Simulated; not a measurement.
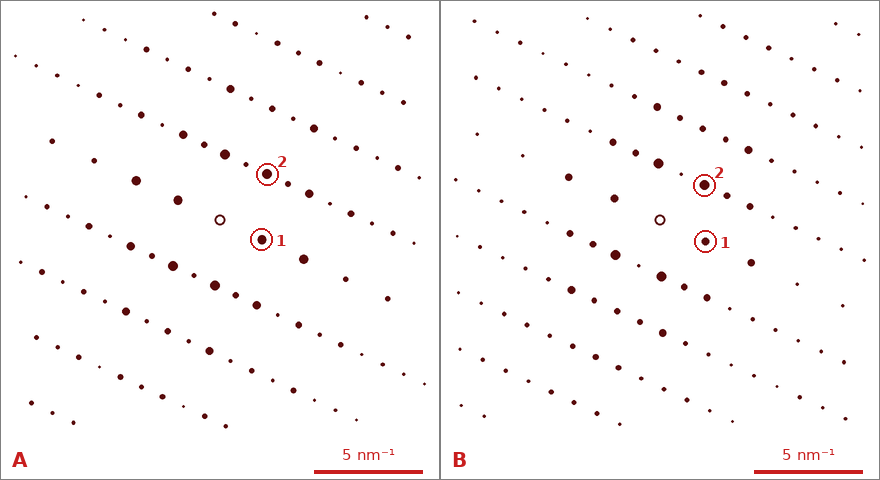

Kinematic electron diffraction patterns (300 kV, B = 0.5 Å², same scale) along [011] of the run's own cell, for the start and the end of one relaxation of Rb2Si with DFT PBE, scalar-relativistic, plane waves, PAW. k mesh 6×6×8. The start is a generated model structure, and the relaxation ends in the nearest stationary point of its symmetry, not necessarily the ground state. Spot 1 is -2 0 0 and spot 2 is -1 -1 1 in both.

Start structure:

```
Rb Si
1.0
     8.48834    0.00000    0.00000
     0.00000    8.48834    0.00000
     0.00000    0.00000    4.90056
Rb Si
4 2
Direct
  0.21013 0.21013 0.94134
  0.78987 0.78987 0.94134
  0.71013 0.28987 0.44134
  0.28987 0.71013 0.44134
  0.00000 0.00000 0.44765
  0.50000 0.50000 0.94765
```

Which pattern belongs to the start structure, and which to the relaxed one?

B is the start: its cell gives d(1) = 4.244 Å, d(2) = 3.796 Å and an angle of 63.4°. A is the relaxed structure, with d(1) = 4.620 Å (+8.8 %), d(2) = 3.261 Å (-14.1 %) and 69.3°.

Name reflections whose intensity changes strongly on relaxation.

5 1 -1 goes from 2.2 to 19 % of the strongest spot; 6 2 -2 goes from 0.88 to 10 % of the strongest spot; 1 2 -2 goes from 9.3 to 1.9 % of the strongest spot.

Summarise the relaxation behind the change.

The volume changed by -9.0 % to 53.54 Å³ an atom; with the mean shift removed, the atoms moved by up to 0.26 Å relative to the cell; the space group went from P4_2nm (No. 102) to P4_2/mnm (No. 136); the free energy fell by 25 meV an atom. Relaxed cell: a = 9.239 Å, b = 9.239 Å, c = 3.763 Å, α = 90.00°, β = 90.00°, γ = 90.00°.

The PBE cell relaxation behind this (6 atoms in its input) took 7.3 min (wall time) on one thread of Intel Xeon Platinum 8488C (Sapphire Rapids), with a peak memory of 0.75 GiB. Launch command: `dft run input.yaml --threads 1 --pin off --max-ram 2560MiB --backend cpu --events-out ev --progress --plain --runs-dir out`. The host was shared, so the time is rough. The program was a development build.
